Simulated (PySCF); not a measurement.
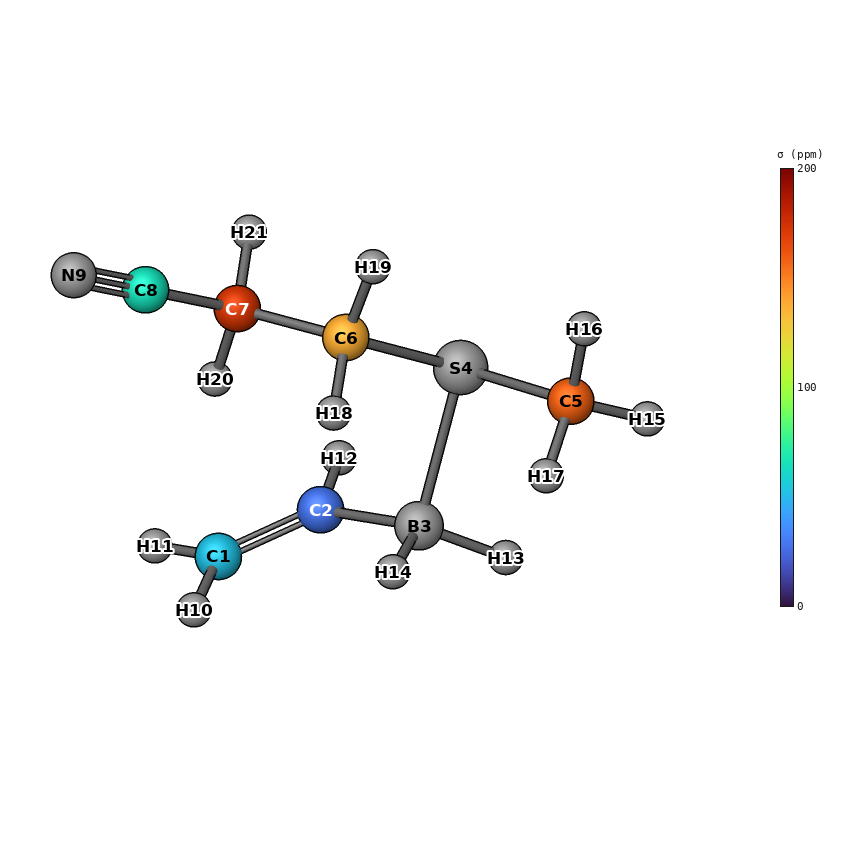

Atoms are coloured by their isotropic NMR shieldings (C only, the others grey). Computed geometry: GFN2-xTB optimisation. No frequency run is at hand to confirm it as a minimum. Method: GIAO PBE0/pcSseg-1 NMR shielding, non-relativistic, gas phase (PySCF 2.14.0).

List the isotropic NMR shieldings of the C atoms.

| atom | σ (ppm) |
| --- | --- |
| C1 | 52.5 |
| C2 | 28.8 |
| C5 | 157.5 |
| C6 | 136.9 |
| C7 | 171.6 |
| C8 | 65.3 |

The geometry is semi-empirical. Around B such bond lengths and angles can be off by a tenth of an ångström or more and by several degrees, and values that hang on the shape move with them.

Run time: the PBE0/pcSseg-1 NMR shielding run behind this (21 atoms in its input) took 80 s of wall time on one thread of Arm Neoverse N1, with a peak memory of 0.9 GiB. The host was shared, so the time is rough.
